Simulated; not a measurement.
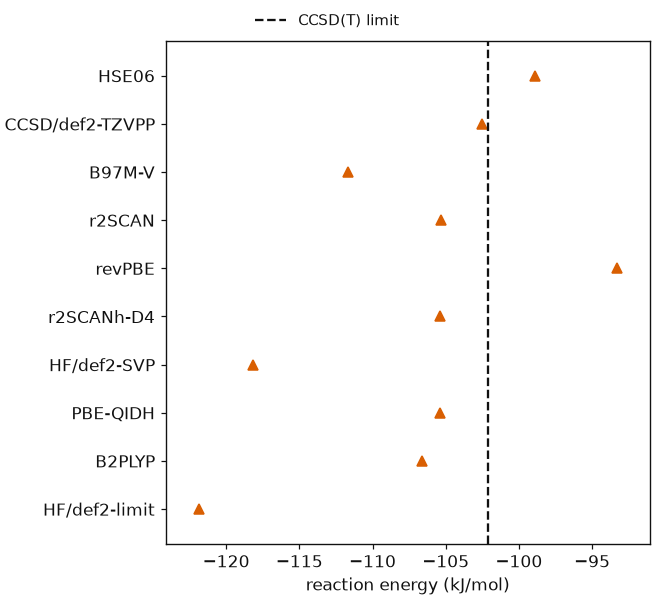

Electronic reaction energy of CH₇FGeSi (C[SiH](F)[GeH3]) + HCl (Cl) → CH₄ClFSi (C[SiH](F)Cl) + GeH₄ ([GeH4]) (SMILES in brackets) at several levels (functionals in def2-TZVPP unless a basis is named), isolated molecules at PBE0-D4 triple-zeta geometries, minima by their frequencies, no zero-point or thermal terms. The line is frozen-core CCSD(T) at the basis limit (MP2 extrapolated from triple and quadruple zeta, plus CCSD(T) less MP2 in a smaller set). PBE-QIDH and B2PLYP hold a correlation term that converges slowly with the basis, so part of the distance to the limit is basis error. No dispersion term is added to HSE06, r2SCAN, revPBE, PBE-QIDH and B2PLYP. The distance of CCSD/def2-TZVPP and HF/def2-SVP to the limit includes basis error.

**What range do the values span, the line included?**

From −121.8 kJ/mol (HF/def2-limit) to −93.3 kJ/mol (revPBE).

**Give the values.**

| level | kJ/mol | less CCSD(T) limit |
| --- | --- | --- |
| HSE06 | −98.9 | 3.2 |
| CCSD/def2-TZVPP | −102.5 | −0.4 |
| B97M-V | −111.7 | −9.6 |
| r2SCAN | −105.3 | −3.2 |
| revPBE | −93.3 | 8.8 |
| r2SCANh-D4 | −105.4 | −3.3 |
| HF/def2-SVP | −118.2 | −16.1 |
| PBE-QIDH | −105.4 | −3.3 |
| B2PLYP | −106.6 | −4.5 |
| HF/def2-limit | −121.8 | −19.7 |
| CCSD(T) limit | −102.1 | 0.0 |

Caveats: no scalar relativity up to krypton; outer-core shells are correlated without core-valence functions, which makes the correlated values less sure.
